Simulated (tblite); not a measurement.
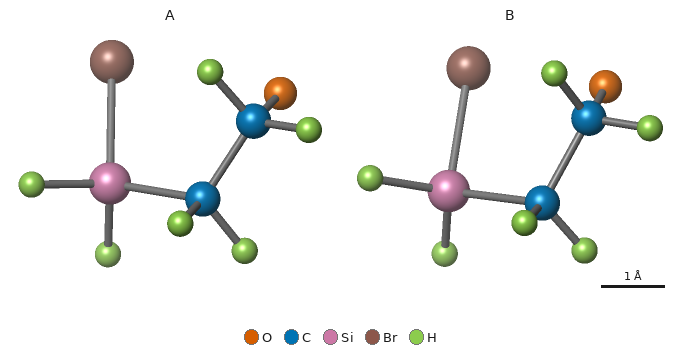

Two geometries of C$_{2}$H$_{6}$BrOSi (multiplicity 2), drawn at one scale. One is the start of a relaxation, the other its converged end. Style: ball-and-stick. Shown at a tilt.

Computed with GFN2-xTB geometry optimisation, gas phase (tblite). 

Question: Which geometry has the lower energy?

Answer: Structure B is the relaxed one. Over 44 geometry steps the energy falls by 0.423 eV. The atom that moves furthest after the best rigid fit is the Br atom (0.29 Å). By element the largest moves are Br 0.29 Å, O 0.26 Å, H 0.22 Å, Si 0.12 Å, C 0.11 Å. Some distances before and after: Br–O 2.972 → 2.456 Å, C–O 1.385 → 1.330 Å, C–Si 1.850 → 1.901 Å, C–C 1.493 → 1.544 Å. Among the angles between lasting bonds that change: C–Si–Br 113.7° → 105.7°, C–Si–H 106.6° → 114.2°, H–C–H 111.2° → 104.8°.

Timing: the GFN2-xTB geometry optimisation behind this (11 atoms in its input) needed 0.19 s of wall time on one thread of Arm Neoverse V2, with a peak memory of 0.18 GiB. The host was shared, so the time is rough.
